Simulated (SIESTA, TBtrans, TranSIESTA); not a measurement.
# 1,2-ethanediamine between two Cu chains: electron transport, part 5 of 6

How does 1,2-ethanediamine between two Cu chains carry current as the voltage rises? The current runs along the third cell vector; the first and last atoms are layers of the leads.

SIESTA 5.4.2, TranSIESTA 5.4.2 and TBtrans 5.4.2; LDA, numerical atomic orbitals (DZP), PseudoDojo norm-conserving files converted to PSML; Green functions with half-infinite leads (the session's first sound run).

So far, transmission at the Fermi level: step 4 (T(E) at 0 V) 0.0169; step 8 (bias 0.5 V) 0.0134; step 10 (bias 0.75 V) 0.0124; step 11 (bias 1 V) 0.0116; step 12 (bias 1.25 V) 0.0110.

### 14. Transmission and current under bias, bias 1.5 V

This step: LDA, numerical atomic orbitals (DZP), PseudoDojo norm-conserving files converted to PSML; open system by non-equilibrium Green functions (TBtrans 5.4.2).

TBT.fdf reads:

```
TS.Voltage 1.5 eV
%block TBT.k
  1 0 0 0.0
  0 1 0 0.0
  0 0 1 0.0
%endblock TBT.k
%block TBT.Contour.line
  from -2.0125 eV to 2.0125 eV
  delta 0.025 eV
  method mid-rule
%endblock TBT.Contour.line
TBT.T.Bulk true
TBT.DOS.Gf true
TBT.T.Eig 3
TBT.Elecs.Eta 0.0001 eV
TBT.DOS.A true
TBT.Current.Orb true
%include DEV.fdf
```

Run with:

```console
$ OMP_NUM_THREADS=1 mpirun -n 4 tbtrans TBT.fdf > main.tbt1.5.out
```

The log of the run:

```text
[set-up: chosen lines alone; mixer, timer, moment and ruler lines and repeats of a warning are left out throughout]
                           *  WELCOME TO TBtrans  *
reinit: Reading from file TBT.fdf
reinit: System Label: DEV
tbt: Number of transport k-points = 1
tbt: Electronic temperature (reference)             =  300.0000 K
tbt: Voltage                                        =    1.5000 Volts
tbt:           >> Electrodes <<
tbt: >> Left
tbt:   Chemical shift                               =    0.750000 eV
tbt:   Electronic temperature                       =  300.000000 K
[...]
tbt:   Electronic temperature                       =  300.000000 K
tbt:   Electrode self-energy imaginary Eta          =  0.1000E-03 eV
ts:              >> TBtrans contour <<
 Left principal cell is perfect!
 Right principal cell is perfect!
Region (16): [A]-device
  [ 5 -- 20 ]
  [ 1 -- 4 ]
  [ 5 -- 6 ]
  [ 21 -- 24 ]
  [ 19 -- 20 ]
Region (4): [TRI] device region
tbt: [memory] sum of electrode and sparse: 1.521 MB
tbt: Estimated file size of DEV.TBT.nc: 11.586 MB
[...]
Currents (ensure entire Fermi function window):
Left -> Right, V [V] / I [A]:  1.50000     V / 0.696634E-06 A
Left -> Right, V [V] / P [W]:  1.50000     V / -.590026E-06 W
```

Run time: 3 s. Hardware: 4 MPI ranks of Intel Xeon Platinum 8375C at 2.90GHz (Ice Lake), shared host; peak memory 0.23 GiB.

One spin; bias 1.5 V. Transmission against energy, zero at the mean Fermi level:

```
energy (eV)  transmission
     -2.000       0.00638
     -1.875        0.0464
     -1.800       0.00388
     -1.600       0.00173
     -1.400       0.00117
     -1.200         0.230
     -1.175         0.272
     -1.000       0.00864
     -0.800        0.0218
     -0.600        0.0167
     -0.400        0.0151
     -0.200        0.0115
      0.000        0.0104
      0.200       0.00988
      0.400       0.00959
      0.600       0.00905
      0.800        0.0107
      1.000        0.0108
      1.200        0.0114
      1.400        0.0126
      1.600        0.0148
      1.800        0.0187
      2.000        0.0261
```

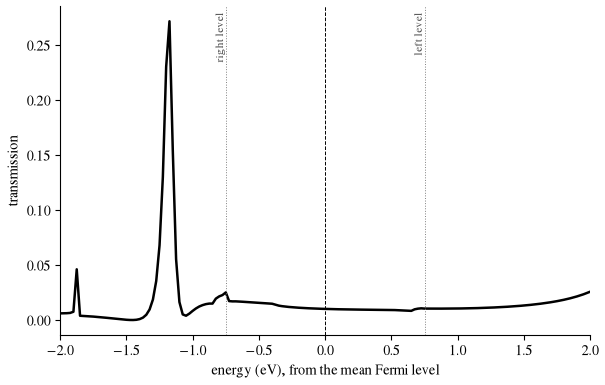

Transmission, plotted against energy.

The current is 1.39 μA for both spins, so I/V is 0.0120 G0. TBtrans prints one spin, half of that.

### 15. Comparing the runs

The series side by side:

| bias (V) | current (A, both spins) |
| --- | --- |
| 0.25 | 2.98e-7 |
| 0.5 | 5.40e-7 |
| 0.75 | 7.52e-7 |
| 1 | 9.58e-7 |
| 1.25 | 1.19e-6 |
| 1.5 | 1.39e-6 |

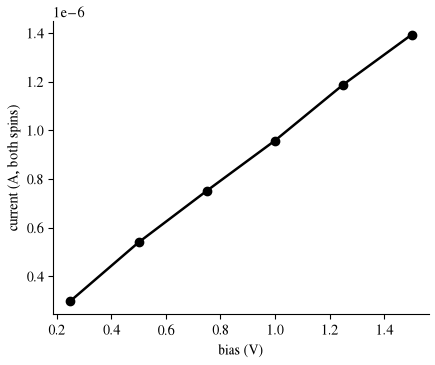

The series as plots.

The runs together. The transmission by energy, zero at the mean Fermi level:

| energy (eV) | 0.25 | 0.5 | 0.75 | 1 | 1.25 | 1.5 |
| --- | --- | --- | --- | --- | --- | --- |
| -2.0000 | 0.00306 | 0.0298 | 0.00149 | 0.00329 | 0.00560 | 0.00638 |
| -1.7500 | 0.0477 | 0.00302 | 0.00208 | 0.00340 | 0.00336 | 0.00344 |
| -1.6500 | 0.125 | 0.0102 | 1.5e-5 | 1.0e-3 | 0.00191 | 0.00235 |
| -1.5500 | 0.0126 | 0.247 | 0.0167 | 7.6e-4 | 6.3e-4 | 0.00110 |
| -1.5000 | 0.00233 | 0.106 | 0.0931 | 0.00439 | 3.1e-4 | 5.5e-4 |
| -1.4500 | 0.00861 | 0.00566 | 0.273 | 0.0184 | 8.9e-4 | 3.4e-4 |
| -1.3500 | 0.0190 | 0.00809 | 0.0123 | 0.253 | 0.0172 | 0.00510 |
| -1.2500 | 0.0241 | 0.0180 | 0.00801 | 0.0134 | 0.246 | 0.0682 |
| -1.1750 | 0.0285 | 0.0202 | 0.0153 | 0.00575 | 0.0439 | 0.272 |
| -1.0000 | 0.0220 | 0.0198 | 0.0211 | 0.0181 | 0.0124 | 0.00864 |
| -0.9500 | 0.0204 | 0.0206 | 0.107 | 0.0195 | 0.0156 | 0.0126 |
| -0.8500 | 0.0190 | 0.0203 | 0.0203 | 0.0890 | 0.0198 | 0.0153 |
| -0.7500 | 0.0182 | 0.0191 | 0.0215 | 0.0208 | 0.108 | 0.0254 |
| -0.5000 | 0.0180 | 0.0185 | 0.0187 | 0.0180 | 0.0173 | 0.0159 |
| -0.2500 | 0.0185 | 0.0167 | 0.0144 | 0.0132 | 0.0125 | 0.0120 |
| 0.0000 | 0.0143 | 0.0134 | 0.0124 | 0.0116 | 0.0110 | 0.0104 |
| 0.2500 | 0.0126 | 0.0129 | 0.0109 | 0.0108 | 0.0103 | 0.00980 |
| 0.5000 | 0.0111 | 0.0111 | 0.0113 | 0.0114 | 0.00934 | 0.00942 |
| 0.7500 | 0.0106 | 0.0106 | 0.0107 | 0.0107 | 0.0107 | 0.0107 |
| 1.0000 | 0.0108 | 0.0108 | 0.0108 | 0.0108 | 0.0108 | 0.0108 |
| 1.2500 | 0.0118 | 0.0118 | 0.0118 | 0.0117 | 0.0116 | 0.0116 |
| 1.5000 | 0.0140 | 0.0140 | 0.0139 | 0.0137 | 0.0135 | 0.0135 |
| 1.7500 | 0.0183 | 0.0183 | 0.0181 | 0.0179 | 0.0175 | 0.0175 |
| 2.0000 | 0.0277 | 0.0276 | 0.0273 | 0.0269 | 0.0263 | 0.0261 |

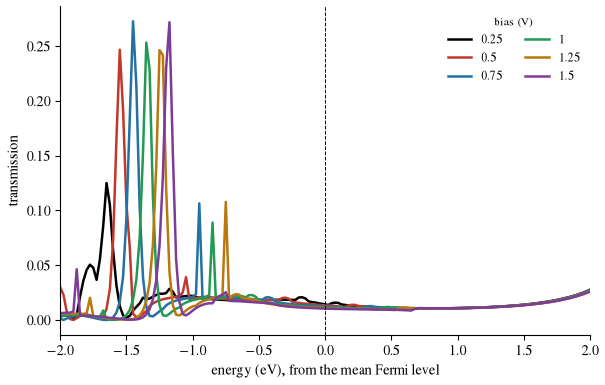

Transmission, plotted against energy.

### 16. The I-V curve

This step: LDA, numerical atomic orbitals (DZP), PseudoDojo norm-conserving files converted to PSML; open system by non-equilibrium Green functions (SIESTA post-processed).

The currents of all voltages are gathered, beside the estimate that a fixed zero-bias T(E) would give.

The current through one cell, both spins by bias:

```
bias (V)  self-consistent (μA)  from the zero-bias transmission (μA)
   0.000                     0                                     0
   0.250                 0.298                                 0.342
   0.500                 0.540                                 0.654
   0.750                 0.752                                 0.952
   1.000                 0.958                                  1.24
   1.250                  1.19                                  1.51
   1.500                  1.39                                  1.79
```

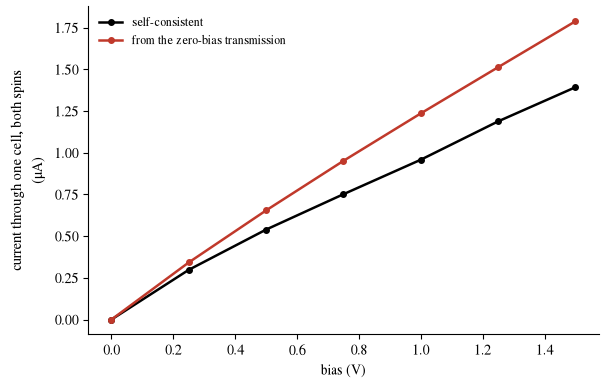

Current through one cell, both spins against bias.

### 17. The electrode run with other settings

This step: PBE0 asked for; the program keeps three quarters of PBE exchange and adds no exact exchange, numerical atomic orbitals (DZP), PseudoDojo norm-conserving files converted to PSML; periodic bulk run (SIESTA 5.4.2).

System of this step: principal layer of the lead. The cell holds 4 atoms: 4 Cu. Cell: a = 9.048 Å, b = 9.000 Å, c = 9.200 Å, α = 90.0°, β = 90.0°, γ = 90.0°. Vacuum lies along a and b. The structure's axis is c.

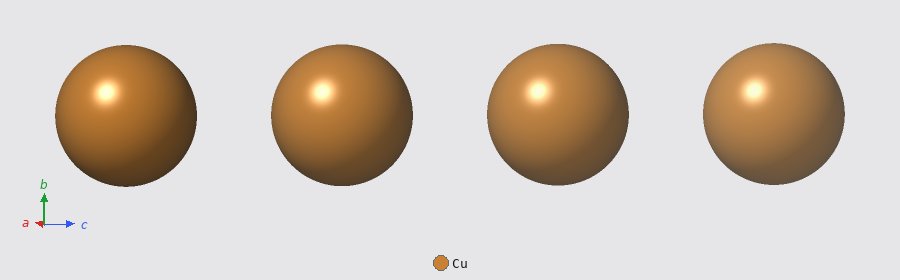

The cell of this step (copper orange).

ELEC.fdf reads:

```
SystemLabel ELEC
NumberOfAtoms 4
NumberOfSpecies 4
%block ChemicalSpeciesLabel
  1 29 Cu
  2 7 N
  3 1 H
  4 6 C
%endblock ChemicalSpeciesLabel
LatticeConstant 1.0 Ang
%block LatticeVectors
  9.047603 0.000000 0.000000
  0.000000 9.000000 0.000000
  0.000000 0.000000 9.200000
%endblock LatticeVectors
AtomicCoordinatesFormat Ang
%block AtomicCoordinatesAndAtomicSpecies
  4.523802 4.500000 1.150000 1
  4.523802 4.500000 3.450000 1
  4.523802 4.500000 5.750000 1
  4.523802 4.500000 8.050000 1
%endblock AtomicCoordinatesAndAtomicSpecies
XC.Functional GGA
XC.Authors PBE0
PAO.BasisSize DZP
PAO.EnergyShift 0.01 Ry
PAO.SplitNorm 0.15
Mesh.Cutoff 300 Ry
ElectronicTemperature 300 K
Spin non-polarized
MaxSCFIterations 60
SCF.MustConverge true
SCF.DM.Tolerance 0.0001
SCF.H.Tolerance 0.001 eV
SCF.Mixer.Method Pulay
SCF.Mixer.Weight 0.1
SCF.Mixer.History 10
WriteMullikenPop 1
%block kgrid.MonkhorstPack
  1 0 0 0.0
  0 1 0 0.0
  0 0 34 0.0
%endblock kgrid.MonkhorstPack
Diag.ParallelOverK true
TS.HS.Save true
```

Run with:

```console
$ OMP_NUM_THREADS=1 mpirun -n 4 siesta ELEC.fdf > main.v0.lead.out
```

The log of the run:

```text
[set-up: chosen lines alone; mixer, timer, moment and ruler lines and repeats of a warning are left out throughout]
                           *  WELCOME TO SIESTA  *
reinit: Reading from file ELEC.fdf
reinit: System Label: ELEC
Semicore shell(s) with  8 electrons included in the valence for Cu
%block PAO.Basis                 # Define Basis set
# WARNING: This information might be incomplete!
Cu                    5                    # Species label, number of l-shells
 n=3   0   1                         # n, l, Nzeta
   2.152
   1.000
 n=4   0   2                         # n, l, Nzeta
   6.317      4.543
   1.000      1.000
 n=3   1   1                         # n, l, Nzeta
   2.384
   1.000
 n=4   1   1                         # n, l, Nzeta
   6.317
   1.000
 n=3   2   2                         # n, l, Nzeta
   3.976      2.422
   1.000      1.000
N                     2                    # Species label, number of l-shells
 n=2   0   2                         # n, l, Nzeta
   3.944      2.617
   1.000      1.000
 n=2   1   2 P   1                   # n, l, Nzeta, Polarization, NzetaPol
   4.724      3.122
   1.000      1.000
H                     1                    # Species label, number of l-shells
 n=1   0   2 P   1                   # n, l, Nzeta, Polarization, NzetaPol
   5.201      3.508
   1.000      1.000
C                     2                    # Species label, number of l-shells
 n=2   0   2                         # n, l, Nzeta
   4.484      3.048
   1.000      1.000
 n=2   1   2 P   1                   # n, l, Nzeta, Polarization, NzetaPol
   5.360      3.637
   1.000      1.000
%endblock PAO.Basis
siesta: System type = chain
initatomlists: Number of atoms, orbitals, and projectors:      4    76    72
redata: Spin configuration                          = none
redata: Mesh Cutoff                                 =   300.0000 Ry
redata: Max. number of SCF Iter                     =       60
Total number of electrons:    76.000000
siesta: k-grid: Number of k-points = 18
Attempting to read DM from file... Failed...
InitMesh: MESH = 96 x 96 x 96 = 884736
InitMesh: Mesh cutoff (required, used) =   300.000   300.932 Ry
[...]
iscf     Eharris(eV)        E_KS(eV)     FreeEng(eV)     dDmax    Ef(eV) dHmax(eV)
   scf:    1   -17396.431746   -19201.761823   -19201.806839 12.828145  9.533746119.726505
   scf:    2   -20339.778210   -19896.561777   -19896.657116  9.659058  1.345809 47.696091
   scf:    3   -19987.256946   -20031.407372   -20031.411724  2.915857 -4.018881 10.514948
   scf:    4   -20039.648337   -20037.822111   -20037.860297  0.617209 -2.643472  1.164989
   scf:    5   -20037.773510   -20037.840527   -20037.876173  0.100606 -2.451591  0.758776
   scf:    6   -20035.605584   -20037.152471   -20037.208263  0.191179 -2.850510  3.449574
   scf:    7   -20034.354561   -20037.013813   -20037.103203  0.622973 -1.704643  3.697493
   scf:    8   -20037.922657   -20037.556723   -20037.645894  0.143634 -1.967259  1.932605
   scf:    9   -20034.581002   -20036.501943   -20036.523505  0.237114 -1.660119  4.974745
   scf:   10   -20036.535842   -20037.646713   -20037.678594  0.520898 -2.697919  2.507973
[... further lines left out ...]
   scf:   17   -20037.910582   -20037.918430   -20037.957725  0.012053 -2.342540  0.176469
   scf:   18   -20037.915996   -20037.917267   -20037.954657  0.001921 -2.348714  0.196568
   scf:   19   -20037.906549   -20037.912077   -20037.946951  0.005631 -2.347029  0.266834
   scf:   20   -20037.909186   -20037.910653   -20037.945201  0.004037 -2.350815  0.289615
   scf:   21   -20034.988364   -20036.928067   -20037.014099  0.231454 -1.816185  2.399441
   scf:   22   -20037.177750   -20037.056001   -20037.141708  0.020779 -1.884963  2.072133
   scf:   23   -20037.993441   -20037.619130   -20037.704505  0.093097 -2.288786  0.655252
   scf:   24   -20037.905118   -20037.920847   -20037.963147  0.136993 -2.352295  0.164229
   scf:   25   -20037.923227   -20037.922673   -20037.971364  0.008558 -2.343912  0.091317
   scf:   26   -20037.922695   -20037.922689   -20037.971880  0.000739 -2.343265  0.085851
   scf:   27   -20037.922402   -20037.922554   -20037.972025  0.001267 -2.340473  0.080341
   scf:   28   -20037.912496   -20037.919079   -20037.976693  0.013542 -2.334323  0.006426
   scf:   29   -20037.903074   -20037.911928   -20037.974763  0.010151 -2.328744  0.050234
   scf:   30   -20037.920029   -20037.916256   -20037.976377  0.005574 -2.329125  0.032352
   scf:   31   -20037.921515   -20037.919070   -20037.976677  0.004750 -2.332376  0.015836
   scf:   32   -20037.918261   -20037.918670   -20037.976697  0.000761 -2.332085  0.011750
   scf:   33   -20037.915622   -20037.917207   -20037.976574  0.002559 -2.332456  0.013113
   scf:   34   -20037.921185   -20037.919313   -20037.976667  0.003737 -2.334077  0.006971
   scf:   35   -20037.920675   -20037.920012   -20037.976531  0.001492 -2.334791  0.015018
   scf:   36   -20037.917305   -20037.918716   -20037.976704  0.002616 -2.333593  0.000999
   scf:   37   -20037.918300   -20037.918509   -20037.976704  0.000375 -2.333452  0.001093
   scf:   38   -20037.919003   -20037.918758   -20037.976703  0.000448 -2.333636  0.001329
   scf:   39   -20037.918491   -20037.918625   -20037.976705  0.000238 -2.333568  0.000040
   scf:   40   -20037.918620   -20037.918623   -20037.976705  0.000006 -2.333567  0.000024
SCF Convergence by DM+H criterion
max |DM_out - DM_in|         :     0.0000060221
max |H_out - H_in|      (eV) :     0.0000240870
SCF cycle converged after 40 iterations
[...]
siesta: E_KS(eV) =           -20037.9186
[...]
Max    0.000011    constrained
[...]
siesta: Final energy (eV):
siesta:  Band Struct. =   -2677.643216
siesta:       Kinetic =    9268.871585
siesta:       Hartree =   16964.670775
siesta:         Edftu =       0.000000
siesta:       Eso     =       0.000000
siesta:    Ext. field =       0.000000
siesta:         Exch. =   -1785.595025
siesta:         Corr. =    -122.331051
siesta:     Bulk bias =       0.000000
siesta:   Exch.-corr. =   -1907.926077
siesta:  Ion-electron =  -43912.646301
siesta:       Ion-ion =    -450.888605
siesta:       Ekinion =       0.000000
siesta: D3 dispersion =       0.000000
siesta:         Total =  -20037.918623
siesta:         Fermi =      -2.333567
[...]
WARNING: BASIS_ENTHALPY and BASIS_HARRIS_ENTHALPY files are deprecated. They will be removed in future releases.
[...]
Mulliken Atomic Populations:
Atom #   charge [q] valence [e]  Species
     1     0.000000   19.000000  Cu
     2     0.000000   19.000000  Cu
     3    -0.000000   19.000000  Cu
     4    -0.000000   19.000000  Cu
--------------------
 Total    -0.000000
[...]
Job completed
Job completed
```

It took 16 s on 4 MPI ranks; peak memory 0.81 GiB.

The run finished. A setting was moved off its sound value on purpose, so it serves as a test and not as the result.

The fault put into the input: a hybrid functional that the program lacks (xc = "PBE0").

The program accepts the name PBE0 as a GGA: it keeps three quarters of PBE's exchange and adds no exact exchange, so the exchange is simply too weak. A semilocal functional has to be chosen.

[end of part 5 of 6]

[Logs are printed without paths, hosts, clocks, repeated set-up lines and the standing remarks that a program may print on its own settings, such as how far it seeks lower states.]

[Hosts, paths, dates, database ids (printed as entryN), source tags and the programs' standing remarks are cut or masked in the printed files.]

[The hand estimate by Mott's formula is printed only where it lies within 25 % of the full integral.]
